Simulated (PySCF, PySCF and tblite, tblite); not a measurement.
# C₃H₄BrF₃: conformers and averaged spectra, part 2 of 2

PySCF and tblite. Atoms count from 0. Earlier steps stand in the parts before.

## 8. Single-point energy, conformer 2: PBE0/def2-TZVP

Job settings and geometry (Å):

```
{"job": {"xc": "PBE0", "basis": "def2-TZVP", "kind": "sp"}, "charge": 0, "multiplicity": 1}
F     -1.589195    -0.759052     0.854283
C     -1.261005     0.230757     0.013942
F     -2.211016     0.291604    -0.924821
F     -1.304653     1.370079     0.700769
C      0.083482    -0.021074    -0.627842
C      1.206406    -0.363241     0.325447
Br     1.826423     1.137690     1.388474
H     -0.061522    -0.876945    -1.306753
H      0.332760     0.851107    -1.249566
H      0.901957    -1.144141     1.033637
H      2.081790    -0.714114    -0.233536
```

Output:

```text
coarse grid: 48664 points
cycle   1  E = -2989.7632220337  dE = -8.480e-02  |g| = 9.069e-01  |ddm| = 2.683e+00
cycle   2  E = -2989.6438286054  dE =  1.194e-01  |g| = 1.302e+00  |ddm| = 9.805e-01
cycle   3  E = -2989.8887651191  dE = -2.449e-01  |g| = 8.490e-02  |ddm| = 5.649e-01
cycle   4  E = -2989.8896007905  dE = -8.357e-04  |g| = 3.040e-02  |ddm| = 7.118e-02
cycle   5  E = -2989.8897685446  dE = -1.678e-04  |g| = 9.423e-03  |ddm| = 2.743e-02
cycle   6  E = -2989.8897901206  dE = -2.158e-05  |g| = 2.608e-03  |ddm| = 9.093e-03
cycle   7  E = -2989.8897917563  dE = -1.636e-06  |g| = 5.022e-04  |ddm| = 2.104e-03
final grid: 103000 points
cycle   8  E = -2989.8898272125  dE = -5.524e-08  |g| = 6.280e-04  |ddm| = 3.094e-03
cycle   9  E = -2989.8898271317  dE =  8.078e-08  |g| = 8.625e-04  |ddm| = 9.975e-04
cycle  10  E = -2989.8898272987  dE = -1.670e-07  |g| = 6.994e-05  |ddm| = 5.823e-04
cycle  11  E = -2989.8898272998  dE = -1.141e-09  |g| = 8.935e-06  |ddm| = 5.689e-05
cycle  12  E = -2989.8898272998  dE = -1.273e-11  |g| = 3.685e-06  |ddm| = 9.339e-06
converged SCF energy = -2989.8898272998
```

Run time: 26 s. Hardware: 1 thread of Arm Neoverse N1, shared host; peak memory 1 GiB.

This run: HOMO -8.11 eV, LUMO -0.15 eV; dipole 2.75 D.

## 9. Couplings, conformer 1: B3LYP/pcSseg-1+pcJ-1

Job settings and geometry (Å):

```
{"job": {"xc": "B3LYP", "basis": {"default": "pcSseg-1", "H": "pcJ-1", "F": "pcJ-1"}, "nuclei": ["H", "F", "P", "Si", "B"], "kind": "j"}, "charge": 0, "multiplicity": 1}
F     -1.644015     1.164464     0.184295
C     -1.300197    -0.128571     0.159443
F     -1.311966    -0.565505     1.423932
F     -2.251979    -0.785762    -0.503437
C      0.050297    -0.332957    -0.482737
C      1.148728     0.400702     0.256575
Br     2.866379     0.123604    -0.594282
H      0.247672    -1.414513    -0.503414
H     -0.019674     0.012874    -1.524086
H      0.973338     1.483515     0.268146
H      1.246841     0.044821     1.289599
```

Output:

```text
coarse grid: 48664 points
cycle   1  E = -2990.0414803155  dE = -2.854e-01  |g| = 1.145e+00  |ddm| = 2.778e+00
cycle   2  E = -2989.8882427490  dE =  1.532e-01  |g| = 1.452e+00  |ddm| = 1.094e+00
cycle   3  E = -2990.1773816974  dE = -2.891e-01  |g| = 2.050e-01  |ddm| = 7.319e-01
cycle   4  E = -2990.1823179226  dE = -4.936e-03  |g| = 5.688e-02  |ddm| = 1.117e-01
cycle   5  E = -2990.1827401499  dE = -4.222e-04  |g| = 1.363e-02  |ddm| = 4.673e-02
cycle   6  E = -2990.1827850927  dE = -4.494e-05  |g| = 3.752e-03  |ddm| = 1.584e-02
cycle   7  E = -2990.1827885184  dE = -3.426e-06  |g| = 1.071e-03  |ddm| = 3.719e-03
final grid: 103000 points
cycle   8  E = -2990.1827036791  dE =  2.013e-07  |g| = 1.442e-03  |ddm| = 1.922e-03
cycle   9  E = -2990.1827031134  dE =  5.657e-07  |g| = 2.109e-03  |ddm| = 2.590e-03
cycle  10  E = -2990.1827041533  dE = -1.040e-06  |g| = 1.647e-04  |ddm| = 1.654e-03
cycle  11  E = -2990.1827041598  dE = -6.478e-09  |g| = 1.439e-05  |ddm| = 1.485e-04
cycle  12  E = -2990.1827041599  dE = -3.092e-11  |g| = 5.589e-06  |ddm| = 1.493e-05
converged SCF energy = -2990.1827041599

Indirect spin-spin couplings (Hz)
  i      j    bonds     total        FC       PSO       DSO        SD
  0 F    2 F    2     52.572    39.385   -34.784    -0.266    48.238
  0 F    3 F    2     66.504    41.204   -23.963    -0.352    49.615
  0 F    7 H    3     26.094    26.977     1.051    -1.914    -0.021
  0 F    8 H    3      1.356     0.876     0.530     0.332    -0.383
  0 F    9 H    4      0.920     0.802    -1.363     1.679    -0.199
  0 F   10 H    4      0.265    -0.225     0.784    -0.078    -0.216
  2 F    3 F    2     66.997    41.013   -23.290    -0.352    49.626
  2 F    7 H    3      1.383     0.905     0.529     0.335    -0.387
  2 F    8 H    3     26.299    27.183     1.051    -1.913    -0.022
  2 F    9 H    4      0.250    -0.241     0.764    -0.058    -0.215
  2 F   10 H    4      0.936     0.831    -1.385     1.685    -0.195
  3 F    7 H    3      1.447     1.586    -0.035     0.410    -0.513
  3 F    8 H    3      1.290     1.427    -0.031     0.400    -0.506
  3 F    9 H    4     -1.229    -0.883     0.851    -1.121    -0.077
  3 F   10 H    4     -1.223    -0.878     0.852    -1.118    -0.079
  7 H    8 H    2    -15.276   -15.797     1.490    -0.968         -
  7 H    9 H    3     15.782    15.861     2.097    -2.175         -
  7 H   10 H    3      5.559     5.101    -0.048     0.507         -
  8 H    9 H    3      5.449     4.993    -0.035     0.491         -
  8 H   10 H    3     15.739    15.818     2.097    -2.176         -
  9 H   10 H    2    -11.265   -12.121     1.750    -0.894         -
```

Run time: 66 s. Hardware: 1 thread of Arm Neoverse N1, shared host; peak memory 0.95 GiB.

This run: HOMO -7.94 eV, LUMO -0.51 eV; dipole 0.41 D.

## 10. Couplings, conformer 2: B3LYP/pcSseg-1+pcJ-1

Job settings and geometry (Å):

```
{"job": {"xc": "B3LYP", "basis": {"default": "pcSseg-1", "H": "pcJ-1", "F": "pcJ-1"}, "nuclei": ["H", "F", "P", "Si", "B"], "kind": "j"}, "charge": 0, "multiplicity": 1}
F     -1.589195    -0.759052     0.854283
C     -1.261005     0.230757     0.013942
F     -2.211016     0.291604    -0.924821
F     -1.304653     1.370079     0.700769
C      0.083482    -0.021074    -0.627842
C      1.206406    -0.363241     0.325447
Br     1.826423     1.137690     1.388474
H     -0.061522    -0.876945    -1.306753
H      0.332760     0.851107    -1.249566
H      0.901957    -1.144141     1.033637
H      2.081790    -0.714114    -0.233536
```

Output:

```text
coarse grid: 48664 points
cycle   1  E = -2990.0389698779  dE = -2.840e-01  |g| = 1.144e+00  |ddm| = 2.740e+00
cycle   2  E = -2989.8879281706  dE =  1.510e-01  |g| = 1.448e+00  |ddm| = 1.098e+00
cycle   3  E = -2990.1748408437  dE = -2.869e-01  |g| = 2.038e-01  |ddm| = 7.270e-01
cycle   4  E = -2990.1798172657  dE = -4.976e-03  |g| = 5.371e-02  |ddm| = 1.094e-01
cycle   5  E = -2990.1802030801  dE = -3.858e-04  |g| = 1.372e-02  |ddm| = 4.264e-02
cycle   6  E = -2990.1802493473  dE = -4.627e-05  |g| = 3.371e-03  |ddm| = 1.569e-02
cycle   7  E = -2990.1802520898  dE = -2.742e-06  |g| = 1.197e-03  |ddm| = 3.601e-03
final grid: 103000 points
cycle   8  E = -2990.1802382633  dE =  2.816e-07  |g| = 1.689e-03  |ddm| = 2.372e-03
cycle   9  E = -2990.1802373935  dE =  8.698e-07  |g| = 2.534e-03  |ddm| = 3.115e-03
cycle  10  E = -2990.1802389251  dE = -1.532e-06  |g| = 1.741e-04  |ddm| = 1.991e-03
cycle  11  E = -2990.1802389323  dE = -7.224e-09  |g| = 1.543e-05  |ddm| = 1.548e-04
cycle  12  E = -2990.1802389324  dE = -3.729e-11  |g| = 6.140e-06  |ddm| = 1.608e-05
converged SCF energy = -2990.1802389324

Indirect spin-spin couplings (Hz)
  i      j    bonds     total        FC       PSO       DSO        SD
  0 F    2 F    2     69.416    39.079   -19.162    -0.262    49.761
  0 F    3 F    2     52.105    38.264   -34.042    -0.062    47.945
  0 F    7 H    3      0.292    -0.328     0.787     0.154    -0.322
  0 F    8 H    3     23.763    24.592     1.017    -1.869     0.022
  0 F    9 H    4      0.941     0.814    -1.693     2.022    -0.202
  0 F   10 H    4     -0.160     0.049     0.785    -0.857    -0.137
  2 F    3 F    2     59.718    37.359   -26.863    -0.194    49.416
  2 F    7 H    3      5.574     6.026    -0.323     0.628    -0.757
  2 F    8 H    3     -0.770    -0.676     0.077     0.273    -0.444
  2 F    9 H    4     -1.535    -1.205     0.790    -1.033    -0.087
  2 F   10 H    4      3.542     3.114     1.398    -1.114     0.145
  3 F    7 H    3     23.278    24.140     0.983    -1.871     0.027
  3 F    8 H    3      2.121     1.562     0.368     0.630    -0.438
  3 F    9 H    4      0.458     0.003     0.767    -0.135    -0.178
  3 F   10 H    4     -0.691    -0.480     1.204    -1.317    -0.098
  7 H    8 H    2    -17.098   -17.451     1.512    -1.159         -
  7 H    9 H    3      2.075     1.740     0.171     0.164         -
  7 H   10 H    3      5.721     5.287    -0.235     0.670         -
  8 H    9 H    3     15.219    15.292     2.087    -2.160         -
  8 H   10 H    3      3.542     3.143     0.225     0.173         -
  9 H   10 H    2    -12.785   -13.612     1.910    -1.083         -
```

It took 67 s on 1 thread of Arm Neoverse N1, shared host; peak memory 0.95 GiB.

Key values: HOMO -7.77 eV, LUMO -0.34 eV; dipole 2.73 D.

## 11. Boltzmann average: properties at PBE0/pcSseg-1

Job settings and geometry (Å):

```
{"job": {"study": "conf", "smiles": "FC(F)(F)CCBr", "search": {"seed": 9949, "n_embed": 90, "ff_keep": 14, "window": 4.0, "nmax": 7, "temps": [180, 230, 298.15, 330, 400], "t_ref": 298.15, "order": 0.001, "geom": true}, "level": {"nmr": {"xc": "PBE0", "basis": "pcSseg-1"}, "sp": {"xc": "PBE0", "basis": "def2-TZVP"}, "j": {"xc": "B3LYP", "basis": {"default": "pcSseg-1", "H": "pcJ-1", "F": "pcJ-1"}, "nuclei": ["H", "F", "P", "Si", "B"], "top": 4}}, "kind": "conf"}, "charge": 0, "multiplicity": 1}
F     -1.644015     1.164464     0.184295
C     -1.300197    -0.128571     0.159443
F     -1.311966    -0.565505     1.423932
F     -2.251979    -0.785762    -0.503437
C      0.050297    -0.332957    -0.482737
C      1.148728     0.400702     0.256575
Br     2.866379     0.123604    -0.594282
H      0.247672    -1.414513    -0.503414
H     -0.019674     0.012874    -1.524086
H      0.973338     1.483515     0.268146
H      1.246841     0.044821     1.289599
```

Output:

```text
conformer  sym    E(xTB)   E(DFT)   G(298.15 K)  weight  dipole/D
    1     Cs      0.000    0.000    0.000   0.9023    0.323
    2     C1      2.107    1.541    1.317   0.0977    2.751

mean shielding (ppm) by class
class atoms           180 K      230 K   298.15 K      330 K      400 K
  0 F  0,2,3        259.842    259.776    259.664     259.61    259.498
  1 C  1             54.749     54.724     54.682     54.662      54.62
  2 C  4            143.342    143.398    143.493    143.539    143.633
  3 C  5            150.634    150.632    150.628    150.627    150.623
  4 Br 6            2319.24   2318.815   2318.094   2317.748   2317.029
  5 H  7,8           29.047      29.05     29.053     29.055     29.059
  6 H  9,10          27.954     27.951     27.947     27.944     27.939
```

Hardware: 1 thread of Arm Neoverse N1, shared host.

The search (ETKDG and KDG, MMFF94s, GFN2-xTB) embedded 90 structures, kept 2 distinct ones after the force field and 2 after xTB; 2 were carried on (window 4.0 kcal/mol at the search's own energies). Energies: PBE0/def2-TZVP with D3(BJ).

The conformers at 298 K:

| no. | group | mirror pair | ΔE xTB | ΔE DFT | ΔG | weight (%) | μ (D) | C1–C4–C5–Br6 (°) | A, B, C (GHz) |
| --- | --- | --- | --- | --- | --- | --- | --- | --- | --- |
| 1 | Cs | no | 0.00 | 0.00 | 0.00 | 90.2 | 0.32 | -180 | 4.98, 0.60, 0.59 |
| 2 | C1 | yes | 2.11 | 1.54 | 1.32 | 9.8 | 2.75 | -72 | 4.05, 0.83, 0.80 |

Energies in kcal/mol. ΔG holds xTB vibrations and rotation, symmetry numbers and mirror pairs.

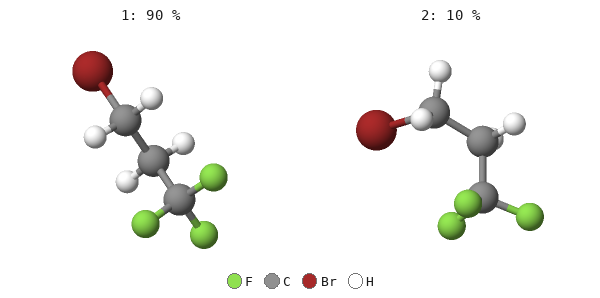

Conformers, most populated first.

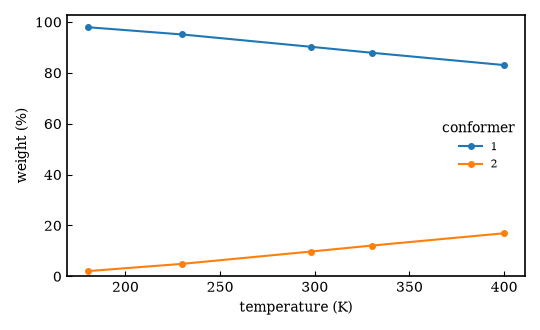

Weights against temperature.

How the weights hang on the way they are made:

| scheme | 1 | 2 | mean μ (D) |
| --- | --- | --- | --- |
| DFT free energy | 90 | 10 | 0.56 |
| DFT energy, symmetry counted | 87 | 13 | 0.64 |
| DFT energy alone | 93 | 7 | 0.49 |
| xTB energy, symmetry counted | 95 | 5 | 0.45 |
| xTB free energy | 96 | 4 | 0.42 |
| lowest conformer only | 100 | 0 | 0.32 |
| equal weights | 50 | 50 | 1.54 |
| conformers found from three starts alone | 0 | 100 | 2.75 |

Shifts against references run at the same level (13C TMS 184.4, 1H TMS 31.27, 79Br HBr 2584, 19F CFCl3 177.2 ppm of shielding), by class of atoms, at 298 K:

| atoms | environment | no. 1 | no. 2 | average |
| --- | --- | --- | --- | --- |
| C1 | CF3 carbon | 129.6 | 130.5 | 129.7 |
| C4 | sp3 CH2 | 41.1 | 39.2 | 40.9 |
| C5 | sp3 CH2 bonded to Br | 33.8 | 33.8 | 33.8 |
| H9, H10 | hydrogen on an sp3 CH2 bonded to Br | 3.31 | 3.41 | 3.32 |
| H7, H8 | hydrogen on an sp3 CH2 | 2.22 | 2.14 | 2.21 |
| F0, F2, F3 | fluorine of a CF3 group | -82.6 | -80.3 | -82.4 |
| Br6 | bromine bonded to C | 265 | 280 | 266 |

Couplings (Hz, B3LYP/pcSseg-1+pcJ-1; one pair named for each class, the eight largest averages at most for each number of bonds), from conformers that hold 100 % of the weight:

| pair | bonds | no. 1 | no. 2 | average |
| --- | --- | --- | --- | --- |
| F0–F2 | 2 | 62.0 | 60.4 | 61.9 |
| H7–H8 | 2 | -15.3 | -17.1 | -15.4 |
| H9–H10 | 2 | -11.3 | -12.8 | -11.4 |
| H7–H9 | 3 | 15.8 | 2.8 | 14.5 |
| F0–H7 | 3 | 9.6 | 9.0 | 9.6 |
| H7–H10 | 3 | 5.5 | 10.5 | 6.0 |

Effective distances for nuclear Overhauser effects, ⟨r⁻⁶⟩^(−1/6) as a mean over all pairs of two classes, so longer than the nearest pair where a class holds remote atoms (Å): H7···H9 2.69.

## 12. Outcome

The summary covers parts 1 to 2.

```
                           quantity                                                value
                         conformers  2; the first in weight is no. 1 (Cs), 90 % at 298 K
            root-mean-square dipole                                               0.91 D
averaged 13C shifts (PBE0/pcSseg-1)                                129.7, 40.9, 33.8 ppm
 averaged 1H shifts (PBE0/pcSseg-1)                                       3.32, 2.21 ppm
averaged 19F shifts (PBE0/pcSseg-1)                                            -82.4 ppm
```

What this shows: Conformer 1 leads with 90 % at 298 K, and its share goes from 98 % at 180 K to 83 % at 400 K. Among conformers over 5 %, C4 differs by 2.0 ppm, while the average moves by 0.3 ppm from 180 to 400 K. Spin-orbit coupling is left out, which matters for shifts of atoms bonded to Br. Among vicinal couplings, H7–H9 differs most between the conformers listed (15.8 for no. 1, 2.8 for no. 2; average 14.5 Hz). Spin-orbit coupling is left out, which matters at and beside the heavy atoms.
